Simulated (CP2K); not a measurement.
# C3H6BF (SMILES CC1BC1F) in CP2K

Aim: energy and forces of C3H6BF.

Program for the calculation: CP2K 2026.2.

4 further runs of the same task are left out: 4 set aside as unsound or not needed.

## Step 1: Starting point

The species is C3H6BF (11 atoms), meant as a singlet with charge 0. As SMILES, `CC1BC1F`. Geometry: relaxed at GFN2-xTB.

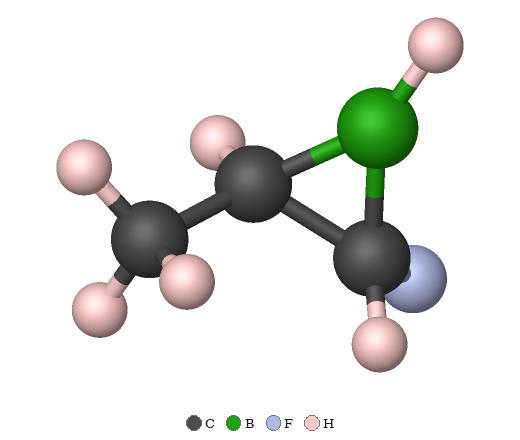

The structure, seen from a chosen angle (carbon dark grey, boron green, fluorine light blue, hydrogen pink).

## Step 2: The run

The input, mol.inp:

```
&GLOBAL
    PROJECT mol
    RUN_TYPE ENERGY_FORCE
    PRINT_LEVEL MEDIUM
&END GLOBAL

&FORCE_EVAL
    METHOD Quickstep
    &DFT
        # Quickstep
        &QS
            METHOD XTB
            EPS_DEFAULT 1.0E-10
            &XTB
                GFN_TYPE 1
                CHECK_ATOMIC_CHARGES F
            &END XTB
        &END QS
        # no periodic images
        &POISSON
            PERIODIC NONE
            POISSON_SOLVER ANALYTIC
        &END POISSON
        # SCF settings
        &SCF
            SCF_GUESS ATOMIC
            EPS_SCF 1.0E-06
            MAX_SCF 100
            ADDED_MOS 8
            &DIAGONALIZATION
                ALGORITHM STANDARD
            &END DIAGONALIZATION
            &MIXING
                METHOD DIRECT_P_MIXING
                ALPHA 0.4
            &END MIXING
            &SMEAR ON
                METHOD FERMI_DIRAC
                ELECTRONIC_TEMPERATURE [K] 300
            &END SMEAR
        &END SCF
        # extra output
        &PRINT
            &MOMENTS
                PERIODIC F
                REFERENCE COM
                MAX_MOMENT 1
            &END MOMENTS
            &MO ON
                ENERGIES T
                OCCUPATION_NUMBERS T
                NDIGITS 6
                &EACH
                    QS_SCF 0
                &END EACH
                ADD_LAST NUMERIC
            &END MO
            &HIRSHFELD OFF
            &END HIRSHFELD
        &END PRINT
    &END DFT
    &SUBSYS
        # vacuum box
        &CELL
            ABC [Ang] 16.5 15 15.5
            PERIODIC NONE
        &END CELL
        &COORD
            C     -1.242060     0.130430     0.699760
            C     -0.015900     0.463080    -0.128710
            B      1.470530     0.269490     0.228120
            C      0.759130    -0.669680    -0.775600
            F      0.992410    -0.605440    -2.137750
            H     -1.513050     0.975880     1.329520
            H     -1.046610    -0.726130     1.341190
            H     -2.089060    -0.105120     0.057360
            H     -0.203790     1.305040    -0.794100
            H      2.445950     0.643510     0.713830
            H      0.442460    -1.681060    -0.533610
        &END COORD
        &TOPOLOGY
            &CENTER_COORDINATES
            &END CENTER_COORDINATES
        &END TOPOLOGY
    &END SUBSYS
    # extra output
    &PRINT
        &FORCES ON
        &END FORCES
    &END PRINT
&END FORCE_EVAL
```

Launch:

```sh
$ OMP_NUM_THREADS=1 cp2k.psmp -i mol.inp > mol.out 2>&1
```

Output:

```text
*******************************************************************************
 *   ___                                                                       *
 *  /   \                                                                      *
 * [ABORT]                                                                     *
 *  \___/                            Unknown unit: Ang                         *
 *    |                                                                        *
 *  O/|                                                                        *
 * /| |                                                                        *
 * / \                                                   common/cp_units.F:384 *
 *******************************************************************************

 ===== Routine Calling Stack =====

            6 val_create_parsing
            5 section_vals_parse
            4 section_vals_parse
            3 section_vals_parse
            2 section_vals_parse
            1 read_input

Program received signal SIGABRT: Process abort signal.

Backtrace for this error:
#0  0x48f379c5f957 in ???
#1  0x48f39a514cac in __pthread_kill_implementation
#2  0x48f39a4bbfb7 in raise
#3  0x48f39a4a5d37 in abort
#4  0x48f37a332d83 in ???
#5  0x48f37a334297 in ???
#6  0x48f37a334497 in ???
#7  0x48f37a369b03 in ???
#8  0x48f37a4a09a7 in ???
#9  0x48f37a4a1aab in ???
#10  0x48f37a4a367b in ???
#11  0x48f37a4a38f7 in ???
#12  0x48f37a4a38f7 in ???
#13  0x48f37a4a38f7 in ???
#14  0x48f379d79807 in ???
#15  0x48f37a5e4e8b in ???
#16  0x48f37a5e9d0b in ???
#17  0x48f379d00db3 in ???
#18  0x48f379cfef13 in ???
#19  0x48f39a4a6573 in __libc_start_call_main
#20  0x48f39a4a6657 in __libc_start_main_impl
#21  0x48f379cff06f in ???
#22  0xffffffffffffffff in ???
```

Run time: 0.32 s. Hardware: 1 thread of Arm Neoverse N1, shared host; peak memory 0.13 GiB.

## Step 3: Reading the log

The program refused the input.

The log says `\___/                            Unknown unit: Ang`. Cause: the input holds a word that the program doesn't know.
